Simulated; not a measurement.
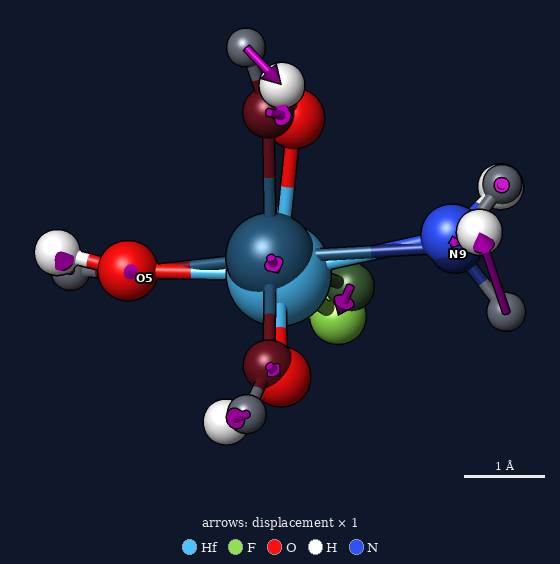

A relaxation of HfNH5O3F (multiplicity 2). The starting structure is drawn faded, the final one solid; purple arrows show the displacements, at their true length. The two geometries are superimposed by the best rigid fit.

A ball-and-stick model, seen at a tilt.

The run was meant to prepare an end point of a later path (reaction) calculation, from a guessed geometry; whether the relaxed structure still is that end point isn't judged here.

Method: UKS PBE/def2-SVP. (collinear spin; force threshold 0.03 eV/Å; at most 50 steps)

> Which element moves most?

Hydrogen: up to 1.48 Å, against 0.51 Å for oxygen.

> What happened in the run?

Over 29 accepted moves (37 points after the start) the energy falls by 3.27 kcal/mol. Largest force component: 0.62 eV/Å at the start, 0.03 eV/Å at the end. The line search rejected the trial steps at points 1, 9, 16, 21, 25, 29, 32, 35 of the run, counted from 0. The forces were under the threshold at step 33 (counted from 0), but the run went on from there. The largest move after the best rigid fit is that of an H atom, 1.48 Å. By element the largest moves are H 1.48 Å, O 0.51 Å, F 0.50 Å, Hf 0.34 Å, N 0.15 Å. Near-neighbour distances that change, for instance: Hf–O 1.949 → 2.044 Å, Hf–N 2.372 → 2.329 Å, F–Hf 1.989 → 1.949 Å, Hf–O 1.948 → 1.971 Å. Among the angles between lasting bonds that change: Hf–O–H 162.2° → 128.8°, Hf–O–H 163.5° → 131.9°, F–Hf–N 68.7° → 85.9°.

Cost: the PBE/def2-SVP relaxation behind this (11 atoms in its input) needed 2.1 min (wall time) on 4 threads of Arm Neoverse V1, with a peak memory of 0.26 GiB. Command: `dft run input.yaml --threads 4 --pin off --max-ram 5120MiB --backend cpu --events-out ev --progress --plain --runs-dir out`. The host was shared, and the program was a development build.
